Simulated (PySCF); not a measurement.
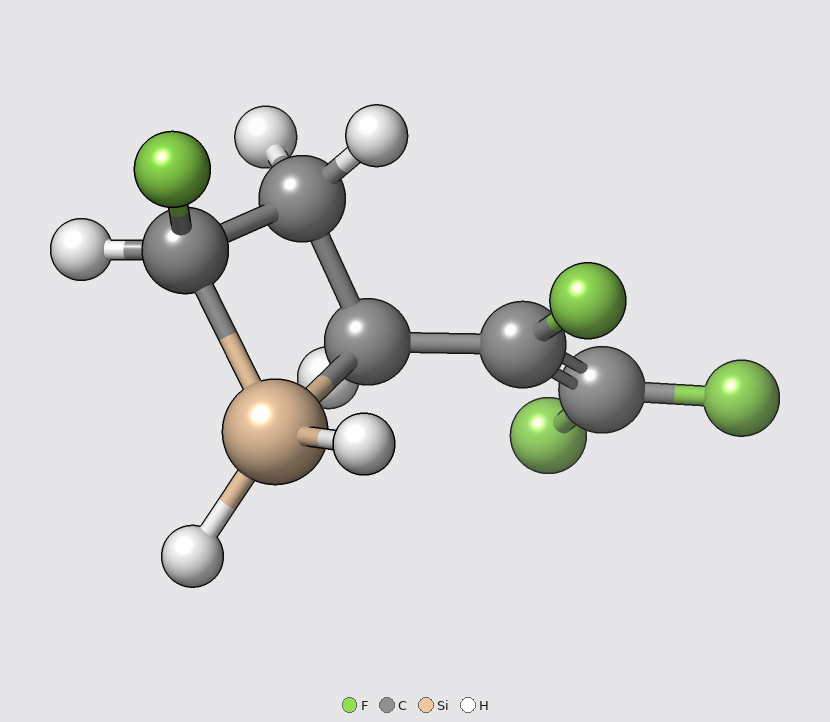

The computed structure is the end point of a GFN2-xTB optimisation. No frequency run is at hand to confirm it as a minimum. Method: PBE0/pcSseg-1, gas phase (PySCF 2.14.0).

**What is the HOMO energy (Kohn–Sham orbital)?**

−7.02 eV.

**Give the LUMO energy (Kohn–Sham orbital) at this level.**

−0.37 eV.

**Give the dipole moment at this level.**

2.31 D.

The geometry is semi-empirical. Around Si such bond lengths and angles can be off by a tenth of an ångström or more and by several degrees, and values that hang on the shape move with them.

Time and hardware: the PBE0/pcSseg-1 NMR shielding run behind this (16 atoms in its input) took 72 s (wall time) on one thread of Arm Neoverse N1, with a peak memory of 0.92 GiB. The host was shared with other jobs.
